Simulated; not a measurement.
## Run report: SnO, single-point calculation

- system: SnO (slab, 8 atoms in the cell)
- method: DFT PBE+D3(BJ), scalar-relativistic, plane waves, PAW, PAW set soft_1, no spin polarisation

Figures and captions count atoms from 1; the log counts them from 0 in places.

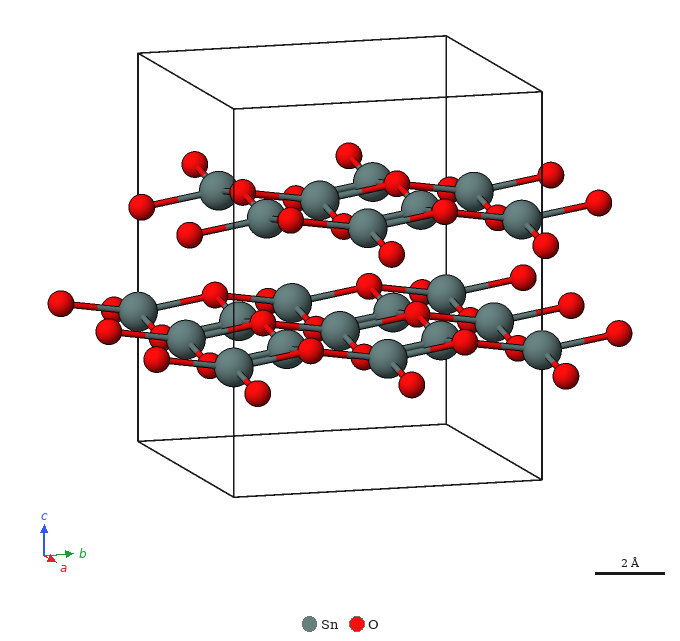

Fig. 1: The structure (ball-and-stick view of the 2 × 2 repeat of the cell, with the vacuum cut short, seen slightly off an axis; bonded neighbours outside the cell are drawn too). Near neighbours in the crystal (not all of them lie inside the picture): Sn has 4 O at 2.39 Å; O has 4 Sn at 2.39 Å.

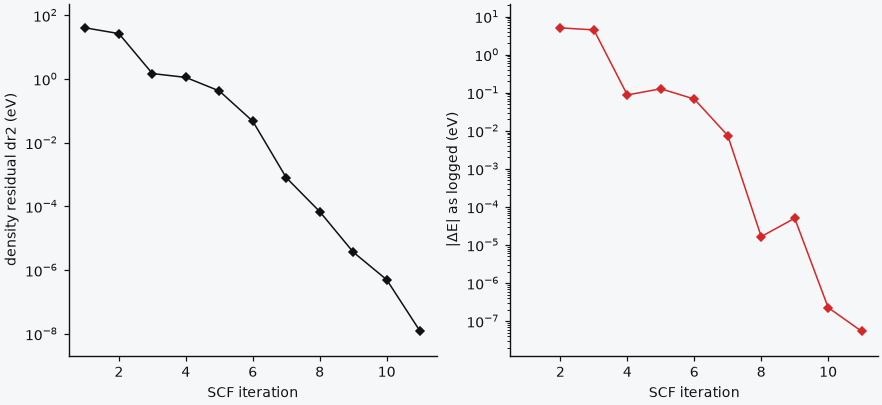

Fig. 2: Convergence of the self-consistent field: density residual dr2 and size of the energy change against the SCF iteration. The residual falls at every step.

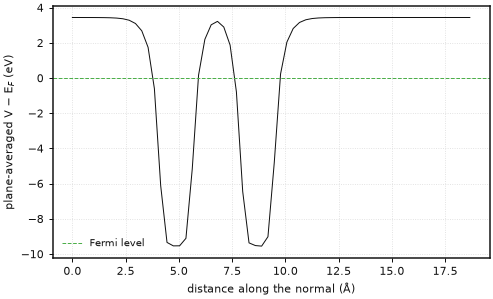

Fig. 3: Plane average of the electrostatic potential energy of an electron across the cell, from the Fermi level. The vacuum level lies 3.43 eV above the Fermi level.

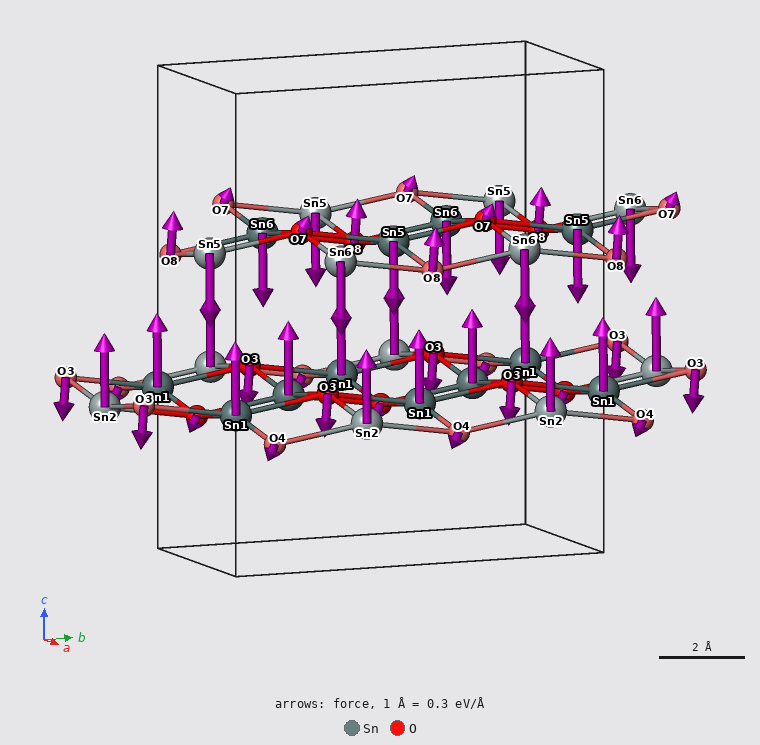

Fig. 4: Forces on the atoms as pink arrows (ball-and-stick view of the 1 × 2 repeat of the cell, with the vacuum cut short, seen slightly off an axis; neighbours outside the cell are drawn fainter; atoms are numbered from 1 in the order of the input). The largest act on all 4 Sn atoms (0.53 eV/Å); O3, O8 (0.32 eV/Å). The geometry is not a stationary point of this energy.

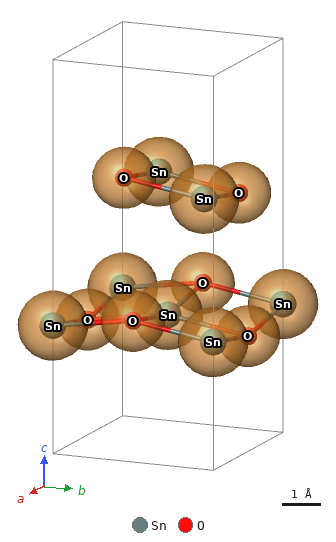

Fig. 5: Isosurface of the valence pseudo-density at 0.6 e/Å³ (orange), seen slightly off an axis. Sticks mark near contacts. At this value the density breaks into separate islands; it holds about 75 % of the electrons treated as valence (semicore included). It is pinched off along the Sn–O (2.39 Å) contacts. On the grid the lowest density along these lines, outside the cores, is 0.35 e/Å³ (Sn–O, 2.39 Å). In a PAW calculation such maps are meaningful between the atoms, not at the nuclei.

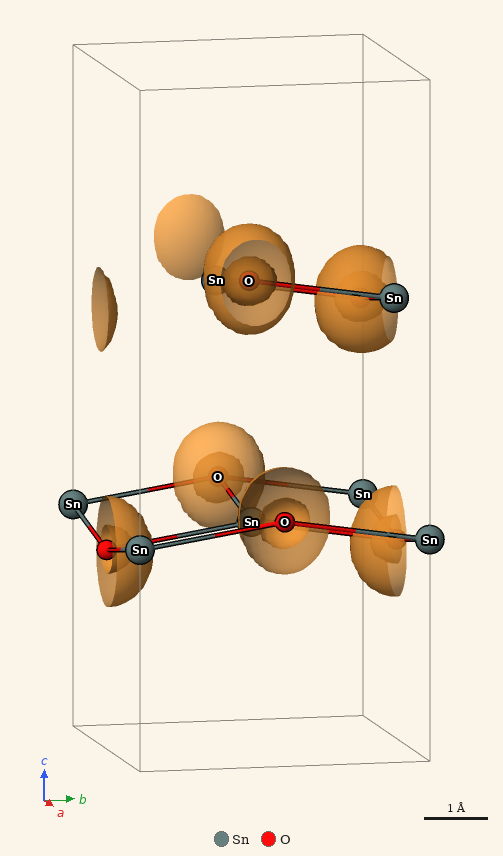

Fig. 6: Isosurface of the ELF at 0.75 (orange), seen slightly off an axis. Only the valence region is drawn (cores and ρ < 0.01 e/Å³ removed). Sticks mark near contacts. Counts are for one cell; the picture repeats the cell along the surface. Profiles from the grid: Sn–O (2.39 Å): the ELF is about 0.20 at the midpoint (no shared pair; the contact is polar).

The input that produced these results follows, with the program's output.

## The input
```yaml
crystal:
  lattice:
    - [4.7229721006, 0.0, 0.0]
    - [0.0, 4.7229721006, 0.0]
    - [0.0, 0.0, 18.9549999963]
  atoms:
    - { symbol: Sn, position: [0.0, 0.0, 0.2565945661] }
    - { symbol: Sn, position: [0.5, 0.5, 0.2565945661] }
    - { symbol: O, position: [0.0, 0.5, 0.2757847533] }
    - { symbol: O, position: [0.5, 0.0, 0.2374043788] }
    - { symbol: Sn, position: [-0.1, 0.9, 0.4585201793] }
    - { symbol: Sn, position: [0.4, 1.4, 0.4585201793] }
    - { symbol: O, position: [-0.1, 1.4, 0.4777103666] }
    - { symbol: O, position: [0.4, 0.9, 0.4393299921] }
basis:
  ecutwfc: 420
kpoints:
  mp_grid: { grid: [7, 7, 1] }
hamiltonian:
  xc: pbe
  pseudopotentials: { kind: paw, paw: { folder: soft_1 } }
  dispersion: d3bj
scf:
  occupations: { method: gaussian, width: 0.05 }
output:
  forces: true
  eigenvalues: true
  write_density: true
  write_potential: true
  elf: true
  volumetric_format: npy
efield:
  axis: 3
  dipole_correction: true
  ramp_width: 0.04
```

Launch command:
```bash
dft run input.yaml --threads 1 --pin off --max-ram 3072MiB --backend cpu --events-out ev --progress --plain --runs-dir out
```

## Output
```
Engine: dft, aarch64-unknown-linux-gnu
Pseudopotentials: kind: paw
Pseudopotential: Sn, paw, valence charge 14, recommended cutoff 420 eV (normal), [file]
Pseudopotential: O, paw, valence charge 6, recommended cutoff 420 eV (normal), [file]
Functional definition: PBE
  parameter kappa = 0.804
  parameter beta = 0.06672455060314922
  exchange = pbe_x(kappa = kappa, mu = beta*pi^2/3)
  correlation = pbe_c(beta = beta)
Crystal: 8 atoms, lattice volume = 422.819 Å³
Basis set: ecut = 420 eV, 8295 PW (Γ), exchange–correlation on 64×64×256 points (8 copies of the dense FFT grid, shifted against one another)
Bands: 48, of which v1, the nominal top of the filled ones, is band 40 counted from 1 (39 counted from 0)
Symmetry: 2 space group operations
k-points: 16 of 49 (time reversal used)
Non-local potential: Sn, projectors of the file, l = 0: 2, l = 1: 2, l = 2: 2, l = 3: 1
Non-local potential: O, projectors of the file, l = 0: 2, l = 1: 2, l = 2: 1
PAW form: soft (Blöchl's): semilocal exchange-correlation on the pseudo side does not see the compensation charge
PAW one-centre angular grid: Sn, 590 points (default); XC on 64 Gauss nodes
PAW one-centre angular grid: O, 110 points (default); XC on 64 Gauss nodes
Initial density: superposition of atomic densities (neutral atoms: chi_scale 0, normalization atom)
Initial wavefunctions: pseudopotential atomic-orbital guess
Functional: x = pbe(κ = 0.804, μ = 0.2195149727645171), c = pbe(β = 0.06672455060314922)
SCF iter   1: F=—  HF=-26372.813197 eV  |F-HF|=—  |Δ(HF+E_count)|=         —  Δρ=8.61e-2  dr2=4.02e1  ethr=3.10e-3  p=-0.000 e·Å  D=-1.49e-6 V/Å  ΔV_dip=0.00 eV  dr2_dipole=1.71e-8  V_vac-E_F(+/−)=5.86/5.86 eV  ⟨swp⟩=8.0  Hψ=3002  notcnv=0  defer=1
efield: sawtooth ramp at fractional position 0.8376 (placed from the atoms, in the widest stretch of the axis that holds none; the zero of the levels goes with the place), width 0.0400; the density the first Hamiltonian is built on has a dipole p = -0.000 e·Å; the dipole correction subtracts the counter field D = -1.49e-6 V/Å, which shifts the + side's vacuum level by +0.00 eV against the − side's; the planar-averaged density in the ramp window peaks in size at 1.7e-6 e/Å³
preconditioner: auto → Resta (q_TF=auto, 2.067 Å⁻¹)  ε∞=1.9  [insulator: Δε(μ)=1.252 eV  Ē_g=17.071 eV  σ=0.050 eV  W_gap=1.00  n_scr=68 (ndim 8)  ℏωp=16.2 eV  f_vac=0.570  D(μ)=0.00/eV (n_scr^D=0)  ε∞_Penn≈1.9  vacuum switching on, ρ_ref=2.1e-2 e/Å³]
SCF iter   2: F=—  HF=-26367.762338 eV  |F-HF|=—  |Δ(HF+E_count)|=    5.05e0  Δρ=8.93e-2  dr2=2.66e1  ethr=3.10e-3  p=-0.000 e·Å  D=-6.11e-5 V/Å  ΔV_dip=0.00 eV  dr2_dipole=1.32e-6  V_vac-E_F(+/−)=3.21/3.21 eV  ⟨swp⟩=4.3  Hψ=1876  notcnv=0  defer=52
preconditioner: auto → LDOS  [insulator: Δε(μ)=0.059 eV  Ē_g=16.620 eV  σ=0.050 eV  W_gap=0.59  n_scr=68 (ndim 8)  ℏωp=16.2 eV  f_vac=0.583  D(μ)=1.42/eV (n_scr^D=4)  ε∞_Penn≈1.9  β→1.0]
SCF iter   3: F=—  HF=-26363.288203 eV  |F-HF|=—  |Δ(HF+E_count)|=    4.47e0  Δρ=1.33e-2  dr2=1.48e0  ethr=3.10e-3  p=0.000 e·Å  D=2.53e-5 V/Å  ΔV_dip=-0.00 eV  dr2_dipole=2.52e-7  V_vac-E_F(+/−)=4.01/4.01 eV  ⟨swp⟩=3.9  Hψ=1530  notcnv=0  defer=48
SCF iter   4: F=—  HF=-26363.200937 eV  |F-HF|=—  |Δ(HF+E_count)|=   8.73e-2  Δρ=1.27e-2  dr2=1.12e0  ethr=1.85e-3  p=-0.000 e·Å  D=-5.80e-5 V/Å  ΔV_dip=0.00 eV  dr2_dipole=7.82e-7  V_vac-E_F(+/−)=3.06/3.06 eV  ⟨swp⟩=3.2  Hψ=1261  notcnv=0  defer=39
SCF iter   5: F=—  HF=-26363.073920 eV  |F-HF|=—  |Δ(HF+E_count)|=   1.27e-1  Δρ=7.91e-3  dr2=4.21e-1  ethr=1.39e-3  p=-0.000 e·Å  D=-2.58e-5 V/Å  ΔV_dip=0.00 eV  dr2_dipole=4.44e-9  V_vac-E_F(+/−)=3.23/3.23 eV  ⟨swp⟩=1.6  Hψ=757  notcnv=0  defer=39
SCF iter   6: F=—  HF=-26363.005753 eV  |F-HF|=—  |Δ(HF+E_count)|=   6.82e-2  Δρ=2.62e-3  dr2=4.71e-2  ethr=5.26e-4  p=-0.000 e·Å  D=-1.40e-5 V/Å  ΔV_dip=0.00 eV  dr2_dipole=5.57e-9  V_vac-E_F(+/−)=3.36/3.36 eV  ⟨swp⟩=2.4  Hψ=968  notcnv=0  defer=38
SCF iter   7: F=—  HF=-26362.998262 eV  |F-HF|=—  |Δ(HF+E_count)|=   7.49e-3  Δρ=3.34e-4  dr2=7.97e-4  ethr=5.89e-5  p=-0.000 e·Å  D=-6.00e-6 V/Å  ΔV_dip=0.00 eV  dr2_dipole=6.13e-9  V_vac-E_F(+/−)=3.42/3.42 eV  ⟨swp⟩=2.1  Hψ=990  notcnv=0  defer=39
SCF iter   8: F=—  HF=-26362.998278 eV  |F-HF|=—  |Δ(HF+E_count)|=   1.66e-5  Δρ=9.32e-5  dr2=6.85e-5  ethr=9.96e-7  p=0.000 e·Å  D=2.73e-7 V/Å  ΔV_dip=-0.00 eV  dr2_dipole=2.69e-9  V_vac-E_F(+/−)=3.43/3.43 eV  ⟨swp⟩=2.5  Hψ=1042  notcnv=0  defer=40
SCF iter   9: F=—  HF=-26362.998228 eV  |F-HF|=—  |Δ(HF+E_count)|=   5.05e-5  Δρ=2.97e-5  dr2=3.68e-6  ethr=8.56e-8  p=-0.000 e·Å  D=-4.12e-6 V/Å  ΔV_dip=0.00 eV  dr2_dipole=5.74e-9  V_vac-E_F(+/−)=3.43/3.43 eV  ⟨swp⟩=2.0  Hψ=985  notcnv=0  defer=40
SCF iter  10: F=—  HF=-26362.998228 eV  |F-HF|=—  |Δ(HF+E_count)|=   2.27e-7  Δρ=9.92e-6  dr2=4.99e-7  ethr=4.60e-9  p=0.000 e·Å  D=8.88e-7 V/Å  ΔV_dip=-0.00 eV  dr2_dipole=2.13e-9  V_vac-E_F(+/−)=3.43/3.43 eV  ⟨swp⟩=2.8  Hψ=1332  notcnv=0  defer=40
SCF iter  11: F=-26362.998228 eV  HF=-26362.998228 eV  |F-HF|=8.25e-9  |Δ(HF+E_count)|=   5.41e-8  Δρ=1.90e-6  dr2=1.20e-8  ethr=1.25e-10  p=-0.000 e·Å  D=-1.61e-6 V/Å  ΔV_dip=0.00 eV  dr2_dipole=1.69e-10  V_vac-E_F(+/−)=3.43/3.43 eV  ⟨swp⟩=21.0  Hψ=6945  notcnv=0
SCF 1 converged in 11 iterations: F = -26362.998228 eV  dr2 = 1.20e-8
  greatest PAW one-centre occupation: 0.994 electrons in one spin orbital (limit 2), on the Sn atom at site 1 (counted from 0), in its partial waves of l = 2
WARN: The input density's exchange-correlation potential varies sharply where the density is thin. Do not read a vacuum level from v_tot or v_xc, or from such a field of the output density. On a cell that repeats whose density bears no net charge and no dipole along the vacuum's axis use v_es (v_loc + v_h of the components); under efield.dipole_correction with no amplitude use v_es + v_field, which holds any external_charges[].barrier, or the levels of the report's work_function block, which leave it out; under a non-zero efield.amplitude the vacuum is tilted and has no level; on a cell that repeats and bears such a dipole with no correction it is tilted too, and efield.dipole_correction with no amplitude gives each side of its ramp a level where efield: is served; in a cell that repeats whose density bears a net charge (total_charge, or a fill off its count) it is curved and has none; of a slab under crystal.periodic whose density bears no net charge use v_es, which has a level on each side, short of where the two are joined; of another it falls or rises all the way out and has none; of a slab beside external_charges read slab_vacuum_level instead, which it has where they leave it neutral. The grid or the basis barely resolves most such structure, and the values can differ between equally converged runs; as a rule a tighter scf.convergence.dr2_threshold does not remove it. Where the density itself ripples (under the LDA too) a higher basis.ecutwfc lessens it. The files hold the spikes' plane waves up to the density's cutoff. Files: v_tot and the like, and their columns of v_z.tsv (output.write_potential); v_xc and the like, and their columns of v_comp_z.tsv (output.write_potential_components); where files of the output density stand in their place, no point of their own thin density is over the threshold below, and this is of outcome.potential() and, of a run that writes arrays (npy), the arrays of these names. Measured: with its Gaussian average of σ = 0.25 Å subtracted twice, the exchange-correlation potential is over 0.1 eV at 1 of the grid points where the equally averaged density (valence and model cores) is under 1e-3 e/Å³, and 0.103 eV at the most among them, at an averaged density of 4.8e-8 e/Å³. See output.write_potential in the manual, Limitations
SCF converged after 11 iterations
Free energy (F): -26362.998228 eV
Harris-Foulkes:  -26362.998228 eV  (|F-HF|=8.25e-9)
Internal energy: -26362.996136 eV  (E = F + TS)
E sigma→0 (E₀):  -26362.997182 eV
Entropy (-TS):   -0.002092 eV (-0.262 meV/atom)
Fermi energy:    1.050452 eV
Dipole field:    D = 0.000010 V/Å  (p = 0.000024 e·Å, saw-weighted, corrected)
Work function:   Φ+ = 3.4336 eV   Φ− = 3.4338 eV
Levels:          The Fermi level and band energies are counted from a zero that moves with the ramp; work functions are not
--- Per-component energies (eV) ---
  E_band       = -1073.632161
  E_kinetic    = 1326.181711
  E_local      = -39903.917312  (includes V_loc(G=0)·N_el)
  E_nonlocal   = 788.747104
  E_hartree    = 19423.377222
  E_xc         = -785.679103
  E_vxc        = -679.537932  (∫ρ·V_xc dr)
  E_paw        = -18118.236669  (= ΣΔE_a)
  E_vpaw       = -1451.865172  (= ΣTr[D̂ρ^β])
  E_aug_tail   = 0.004122  (compensation charges beyond the density's cutoff)
  E_efield     = 0.000000  (sawtooth field / dipole correction)
  E_vefield    = 0.000000  (∫n·V_field dr)
  E_ewald      = 10907.636585
  E_disp       = -1.109794  (pairwise vdW)
  E_smearing   = -0.002092  (= −TS)
  E_closure    = -0.000000  (closes the sum)
  Σ components = -26362.998228   (vs F -26362.998228, Δ=0.00e0)
--- Forces (eV/Å), atoms counted from 1 ---
  atom   1  Sn    -0.00167336    -0.00511802     0.53328817
  atom   2  Sn    -0.00511802    -0.00167336     0.53328817
  atom   3  O     -0.01699535    -0.01699535    -0.31782173
  atom   4  O     -0.03913250    -0.03913250    -0.12436604
  atom   5  Sn     0.00511724     0.00167433    -0.53331478
  atom   6  Sn     0.00167433     0.00511724    -0.53331478
  atom   7  O      0.03913531     0.03913531     0.12437788
  atom   8  O      0.01699677     0.01699677     0.31784018
  max |Σ_I F_I| component: 2.29e-5 eV/Å
--- Band table (eV; the first three rows and the last of 16) ---
  k-point 0: bands = ["-21.0868", "-21.0850", "-21.0351", "-21.0243", "-20.9111", "-20.9106", "-20.8801", "-20.8784", "-20.8750", "-20.8739", "-20.8527", "-20.8366", "-20.8347", "-20.8311", "-20.8309", "-20.8298", "-20.7111", "-20.7111", "-20.6757", "-20.6757", "-17.3464", "-17.2940", "-16.3570", "-16.3544", "-5.4312", "-5.0269", "-4.9769", "-4.9753", "-4.8790", "-4.8718", "-3.7451", "-3.5139", "-3.3188", "-2.9619", "-2.9559", "-2.9503", "-2.9327", "-2.6620", "-1.6712", "-1.5944", "1.5399", "2.4344", "2.4864", "3.9993", "4.0238", "4.6929", "5.2282", "5.4980"]
  k-point 1: bands = ["-21.0618", "-21.0602", "-21.0225", "-21.0116", "-20.9004", "-20.8999", "-20.8783", "-20.8766", "-20.8734", "-20.8720", "-20.8575", "-20.8416", "-20.8370", "-20.8334", "-20.8331", "-20.8319", "-20.7193", "-20.7192", "-20.6883", "-20.6882", "-17.3196", "-17.2698", "-16.4260", "-16.4200", "-5.7290", "-5.5906", "-5.3978", "-5.3541", "-4.8780", "-4.7791", "-3.4272", "-3.0605", "-3.0378", "-2.8942", "-2.6074", "-2.5080", "-2.4931", "-2.4543", "-1.6585", "-1.5205", "1.4838", "2.1833", "2.5003", "3.7778", "4.1550", "4.7908", "5.1614", "5.3402"]
  k-point 2: bands = ["-20.9979", "-20.9975", "-20.9900", "-20.9795", "-20.8740", "-20.8722", "-20.8714", "-20.8707", "-20.8683", "-20.8681", "-20.8652", "-20.8540", "-20.8433", "-20.8396", "-20.8392", "-20.8376", "-20.7471", "-20.7467", "-20.7229", "-20.7228", "-17.2318", "-17.1892", "-16.6083", "-16.5955", "-6.2493", "-6.2002", "-5.9945", "-5.8924", "-4.6056", "-4.5138", "-3.3412", "-3.3008", "-3.1559", "-2.4553", "-2.1167", "-1.9297", "-1.4259", "-1.2845", "-1.1401", "-1.0489", "1.3776", "1.8046", "2.5667", "3.2955", "4.3814", "4.5464", "4.9934", "5.1405"]
  k-point 15: bands = ["-20.9409", "-20.9333", "-20.9311", "-20.9233", "-20.8979", "-20.8937", "-20.8916", "-20.8907", "-20.8317", "-20.8285", "-20.8262", "-20.8248", "-20.8027", "-20.8026", "-20.7842", "-20.7841", "-20.7749", "-20.7695", "-20.7614", "-20.7577", "-17.0840", "-17.0697", "-16.9940", "-16.9882", "-7.5186", "-7.5021", "-7.2506", "-7.2046", "-2.8407", "-2.5891", "-2.4172", "-2.3831", "-2.2547", "-2.1413", "-2.0554", "-1.9144", "0.4148", "0.7312", "0.8774", "0.9835", "1.1826", "1.3113", "1.6267", "2.2053", "2.5217", "2.6208", "2.8700", "3.0401"]
```

## Key numbers

| quantity | value |
| --- | --- |
| outcome | converged |
| electrons treated | 80 |
| free energy | −26362.9982 eV |
| work function, top face | 3.43 eV |
| work function, bottom face | 3.43 eV |
| Fermi energy | 1.050 eV |
| gap on the k-point mesh | none (metallic) |
| work function (upper face) | 3.43 eV |
| largest force (length of the vector) | 0.533 eV/Å |
| hardware | 1 thread of Arm Neoverse V1, 24 GiB of memory available, shared host |
| wall time | 41 s |
| peak memory | 0.58 GiB |

## Notes

The program warns: the exchange-correlation potential is rough where the density is thin.
